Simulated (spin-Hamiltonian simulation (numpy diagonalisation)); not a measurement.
# Magnetometry of isolated spins: a carbon triplet

Computed from a spin Hamiltonian for a carbon triplet in a powder, as isolated centres without exchange between them. Spin S = 1; g = 2.0036; D = 2850 MHz; E = 285 MHz. χ is taken as moment over field at 1 T.

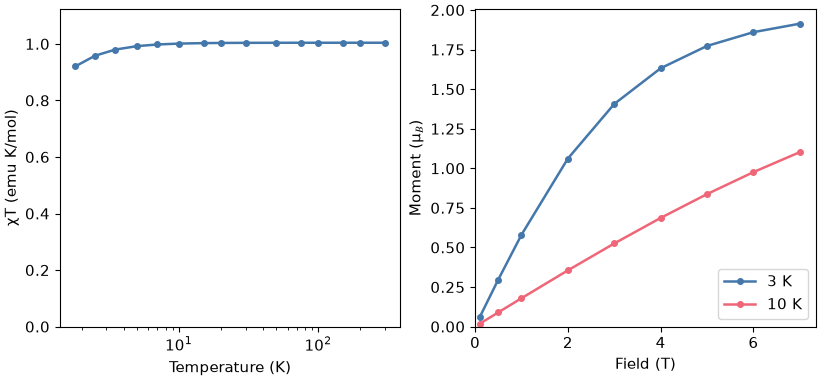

At 300 K χT is 1.004 emu K/mol, an effective moment of 2.83 μ_B. Free spins with S = 1 and these g values give the same: N_A μ_B² g² S(S + 1)/3k_B = 1.004. On cooling to 1.8 K it falls by 8.3 %. The field of 1 T used here begins to saturate the spins at such temperatures, which accounts for it. At 3 K and 7 T the moment is 1.91 μ_B, close to the saturation value g S = 2.00 μ_B.
